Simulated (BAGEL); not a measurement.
# A workflow on singlet [CH4AlO2]+

Aim: the energy (singlet [CH4AlO2]+, HF/def2-SV(P)), then the energy (doublet CH4AlO2, NEVPT2(3,3)/def2-SV(P)), then the energy (doublet CH4AlO2, CASPT2(3,3)/def2-SV(P)) of CH4AlO2. 

The calculation is run with BAGEL 1.2.2.

### 1 Starting point

[CH4AlO2]+ has 8 atoms, charge +1, and is taken as a singlet. SMILES of the parent species: `C[O][Al][OH]`. The O4–H8 distance was set to 1.817 Å, away from the relaxed value. That shape belongs to the parent species and isn't relaxed for this state. At this shape a bond of the SMILES string is far longer than usual.

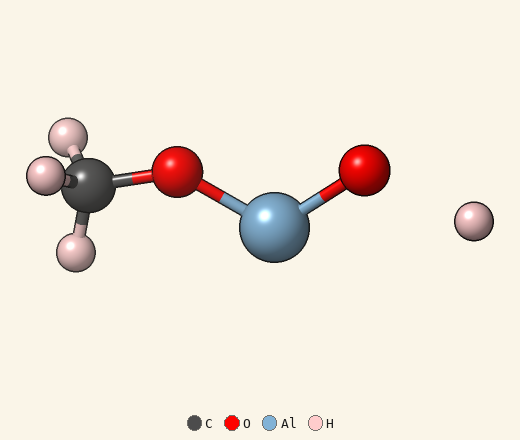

Viewed from a chosen angle; carbon dark grey, oxygen red, aluminium light blue, hydrogen pink.

### 2 The energy at HF/def2-SV(P) (density fitting with svp-jkfit) (run 1)

The input, input.json:

```json
{ "bagel": [

{
  "title": "molecule",
  "basis": "def2-sv_p_.json",
  "df_basis": "svp-jkfit",
  "angstrom": "true",
  "geometry": [
    { "atom": "C", "xyz": [       0.332662,       2.224623,      -0.715172 ] },
    { "atom": "O", "xyz": [       0.004162,       1.141223,       0.099028 ] },
    { "atom": "Al", "xyz": [      -0.022638,      -0.540877,       0.047728 ] },
    { "atom": "O", "xyz": [      -0.561938,      -1.333177,       1.452628 ] },
    { "atom": "H", "xyz": [       0.701162,       1.917023,      -1.701172 ] },
    { "atom": "H", "xyz": [      -0.545438,       2.861123,      -0.866072 ] },
    { "atom": "H", "xyz": [       1.109962,       2.830223,      -0.237772 ] },
    { "atom": "H", "xyz": [      -0.646300,      -3.146000,       1.548200 ] }
  ]
},

{ "title": "hf", "charge": 1 },

{ "title": "print", "file": "orbitals.molden", "orbitals": "true" }

]}
```

The basis set def2-SV(P) is read from a file made from the Basis Set Exchange's data (not shown).

Command:

```
$ BAGEL_NUM_THREADS=1 BAGEL input.json > input.out
```

Output:

```text
* using 1 threads per process

  ===============================================================
  ===============================================================

  *** Geometry ***

  { "atom" : "C", "xyz" : [      0.628640,      4.203928,     -1.351479 ] },
  { "atom" : "O", "xyz" : [      0.007865,      2.156599,      0.187136 ] },
  { "atom" : "Al", "xyz" : [     -0.042780,     -1.022109,      0.090193 ] },
  { "atom" : "O", "xyz" : [     -1.061909,     -2.519339,      2.745069 ] },
  { "atom" : "H", "xyz" : [      1.325004,      3.622648,     -3.214749 ] },
  { "atom" : "H", "xyz" : [     -1.030728,      5.406739,     -1.636639 ] },
  { "atom" : "H", "xyz" : [      2.097524,      5.348346,     -0.449324 ] },
  { "atom" : "H", "xyz" : [     -1.221330,     -5.945078,      2.925674 ] },

  Number of auxiliary basis functions:      429

  Since a DF basis is specified, we compute 2- and 3-index integrals:
    o Being stored without compression. Storage requirement is 0.016 GB

  Number of basis functions:       68
  Number of electrons      :       39

    * METHOD: MOLECULE                             0.16

  *** RHF ***

  === Nuclear Repulsion ===
   146.0744914269

      * DIIS with orbital gradients will be used.

  === RHF iteration (def2-sv_p_.json) ===
      0       -430.79936009          0.03029566           0.04
      1       -430.67954401          0.03936244           0.04
      2       -431.17436097          0.00458064           0.04
      3       -431.18132962          0.00195798           0.04
      4       -431.18342079          0.00059208           0.04
      5       -431.18384215          0.00025253           0.04
      6       -431.18394296          0.00012695           0.04
      7       -431.18397342          0.00004504           0.04
      8       -431.18397667          0.00003169           0.04
      9       -431.18397783          0.00001779           0.04
     10       -431.18397845          0.00000721           0.04
     11       -431.18397851          0.00000476           0.04
     12       -431.18397854          0.00000185           0.04
     13       -431.18397854          0.00000082           0.04
     14       -431.18397854          0.00000041           0.04
     15       -431.18397854          0.00000025           0.04
     16       -431.18397854          0.00000014           0.04
     17       -431.18397854          0.00000008           0.04
     18       -431.18397854          0.00000005           0.04
     19       -431.18397854          0.00000002           0.04
     20       -431.18397854          0.00000001           0.04
    * SCF iteration converged.

    * Permanent dipole moment:
           (   -0.537642,     2.860424,     1.669141) a.u.

    * METHOD: HF                                   0.86

    * METHOD: PRINT                                0.01

  ===============================================================
```

It took 1.2 s on 1 thread of Arm Neoverse V1, shared host; peak memory 0.15 GiB.

### 3 Doublet neutral CH4AlO2: a single-point energy at NEVPT2(3,3)/def2-SV(P) (density fitting with svp-jkfit) (run 2)

The input, nevpt2.json:

```json
{ "bagel": [

{
  "title": "molecule",
  "basis": "def2-sv_p_.json",
  "df_basis": "svp-jkfit",
  "angstrom": true,
  "geometry": [
    { "atom": "C", "xyz": [    0.332662,    2.224623,   -0.715172 ] },
    { "atom": "O", "xyz": [    0.004162,    1.141223,    0.099028 ] },
    { "atom": "Al", "xyz": [   -0.022638,   -0.540877,    0.047728 ] },
    { "atom": "O", "xyz": [   -0.561938,   -1.333177,    1.452628 ] },
    { "atom": "H", "xyz": [    0.701162,    1.917023,   -1.701172 ] },
    { "atom": "H", "xyz": [   -0.545438,    2.861123,   -0.866072 ] },
    { "atom": "H", "xyz": [    1.109962,    2.830223,   -0.237772 ] },
    { "atom": "H", "xyz": [   -0.646300,   -3.146000,    1.548200 ] }
  ]
},
{ "title": "hf", "charge": 1 },
{ "title": "casscf", "nstate": 1, "nact": 3, "nclosed": 18, "nspin": 1, "active": [17, 20, 21], "maxiter": 200, "natocc": true },
{
  "title": "nevpt2",
  "nstate": 1,
  "nact": 3,
  "nclosed": 18,
  "nspin": 1,
  "active": [17, 20, 21],
  "maxiter": 200,
  "natocc": true,
  "ncore": 8
},
{ "title": "print", "file": "orbitals.molden", "orbitals": true }

]}
```

The basis set def2-SV(P) is read from a file made from the Basis Set Exchange's data (not shown).

Command:

```
$ BAGEL_NUM_THREADS=1 BAGEL nevpt2.json > nevpt2.out
```

Output:

```text
* using 1 threads per process

  ===============================================================
  ===============================================================

  *** Geometry ***

  { "atom" : "C", "xyz" : [      0.628640,      4.203928,     -1.351479 ] },
  { "atom" : "O", "xyz" : [      0.007865,      2.156599,      0.187136 ] },
  { "atom" : "Al", "xyz" : [     -0.042780,     -1.022109,      0.090193 ] },
[... 4 lines of this table left out ...]
  { "atom" : "H", "xyz" : [     -1.221330,     -5.945078,      2.925674 ] },

  Number of auxiliary basis functions:      429

  Since a DF basis is specified, we compute 2- and 3-index integrals:
    o Being stored without compression. Storage requirement is 0.016 GB

[... 18 lines left out ...]
    * SCF iteration converged.
[... 1 line left out ...]
    * Permanent dipole moment:
[... 28 lines left out ...]
    * Second-order optimization converged. *
[... 5 lines left out ...]
      0  0      -431.45635775     7.13e-02      0.00
      1  0      -431.53616519     2.47e-02      0.00
      2  0      -431.54855804     1.88e-03      0.00
[... 4 lines of this table left out ...]
      7  0 *    -431.54864312     9.46e-16      0.00

     * ci vector, state   0, <S^2> = 0.7500
       2a.    -0.9161917396
       .a2    -0.3957145595

    * METHOD: CASSCF                               2.58

    * freezing 8 orbitals

  === DF-NEVPT2 calculation ===

    * 3-index integral transformation done
    * assembly done

      NEVPT2 correlation energy:   -0.4954768261      0.10

          (+0)     -0.4093662370
          (+0)'    -0.0202303678
          (+1)     -0.0172980079
          (+1)'    -0.0005813004
          (+2)     -0.0004648812
          (-1)     -0.0452877819
          (-1)'    -0.0004984019
          (-2)     -0.0017498480

      NEVPT2 total energy:       -432.0441199476

    * METHOD: NEVPT2                               0.18

    * METHOD: PRINT                                0.01

  ===============================================================
```

Wall time 3.9 s (1 thread of Arm Neoverse V1, shared host); peak memory 0.15 GiB.

### 4 Doublet neutral CH4AlO2: a single-point energy at CASPT2(3,3)/def2-SV(P) (density fitting with svp-jkfit) (run 3)

The input, calc.json:

```json
{ "bagel": [

{
  "title": "molecule",
  "basis": "def2-sv_p_.json",
  "df_basis": "svp-jkfit",
  "angstrom": true,
  "geometry": [
    { "atom": "C", "xyz": [       0.332662,       2.224623,      -0.715172 ] },
    { "atom": "O", "xyz": [       0.004162,       1.141223,       0.099028 ] },
    { "atom": "Al", "xyz": [      -0.022638,      -0.540877,       0.047728 ] },
    { "atom": "O", "xyz": [      -0.561938,      -1.333177,       1.452628 ] },
    { "atom": "H", "xyz": [       0.701162,       1.917023,      -1.701172 ] },
    { "atom": "H", "xyz": [      -0.545438,       2.861123,      -0.866072 ] },
    { "atom": "H", "xyz": [       1.109962,       2.830223,      -0.237772 ] },
    { "atom": "H", "xyz": [      -0.646300,      -3.146000,       1.548200 ] }
  ]
},

{
  "title": "hf",
  "charge": 1
},

{
  "title": "casscf",
  "nstate": 1,
  "nact": 3,
  "nclosed": 18,
  "nspin": 1,
  "active": [17, 20, 21],
  "maxiter": 200,
  "natocc": true
},

{
  "title": "print",
  "file": "orbitals.molden",
  "orbitals": true
},

{
  "title": "smith",
  "method": "caspt2",
  "ms": true,
  "xms": true,
  "sssr": true,
  "shift": 0.2,
  "shift_imag": true,
  "ncore": 8
}

]}
```

The basis set def2-SV(P) is read from a file made from the Basis Set Exchange's data (not shown).

Command:

```
$ BAGEL_NUM_THREADS=1 BAGEL calc.json > calc.out
```

Output:

```text
* using 1 threads per process

  ===============================================================
  ===============================================================

  *** Geometry ***

  { "atom" : "C", "xyz" : [      0.628640,      4.203928,     -1.351479 ] },
  { "atom" : "O", "xyz" : [      0.007865,      2.156599,      0.187136 ] },
  { "atom" : "Al", "xyz" : [     -0.042780,     -1.022109,      0.090193 ] },
[... 4 lines of this table left out ...]
  { "atom" : "H", "xyz" : [     -1.221330,     -5.945078,      2.925674 ] },

  Number of auxiliary basis functions:      429

  Since a DF basis is specified, we compute 2- and 3-index integrals:
    o Being stored without compression. Storage requirement is 0.016 GB

[... 18 lines left out ...]
    * SCF iteration converged.
[... 1 line left out ...]
    * Permanent dipole moment:
[... 28 lines left out ...]
    * Second-order optimization converged. *
[... 11 lines left out ...]
     * ci vector, state   0, <S^2> = 0.7500
[... 16 lines left out ...]
    * Zeroth order energy : state  0       -0.7826345209
[... 4 lines left out ...]
       #      aibj      arbs      arbi      airj      risj      airs      arst      rist         Etot      error   time
[... 2 lines left out ...]
       0  -0.40798  -0.00220  -0.04793  -0.01857  -0.00064  -0.02061  -0.00067  -0.00078   -0.4993758  0.0009431   0.05
       1  -0.40801  -0.00220  -0.04801  -0.01859  -0.00066  -0.02073  -0.00068  -0.00080   -0.4996761  0.0000839   0.04
       2  -0.40801  -0.00220  -0.04801  -0.01859  -0.00066  -0.02073  -0.00068  -0.00080   -0.4996796  0.0000129   0.04
       3  -0.40801  -0.00220  -0.04801  -0.01859  -0.00066  -0.02073  -0.00068  -0.00080   -0.4996797  0.0000016   0.04
       4  -0.40801  -0.00220  -0.04801  -0.01859  -0.00066  -0.02073  -0.00068  -0.00080   -0.4996797  0.0000003   0.04

      ------------------------------------------------------------------------------------------------------------------

    * CASPT2 energy : state  0     -432.0506815521
        w/o shift correction       -432.0483227951
        reference weight              0.8690325979

    * METHOD: SMITH                                0.35

  ===============================================================
```

Run time: 4.2 s. Hardware: 1 thread of Arm Neoverse V1, shared host; peak memory 0.15 GiB.

### 5 Outcome

| quantity | value |
| --- | --- |
| run 1, HF/def2-SV(P): total energy | -431.18398 Eh |
| run 1, HF/def2-SV(P): HOMO energy | -17.06 eV |
| run 1, HF/def2-SV(P): LUMO energy | -6.88 eV |
| run 1, HF/def2-SV(P): HOMO–LUMO gap | 10.18 eV |
| doublet neutral CH4AlO2, run 2: total energy | -432.04412 Eh |
| doublet neutral CH4AlO2, run 3: total energy | -432.05068 Eh |
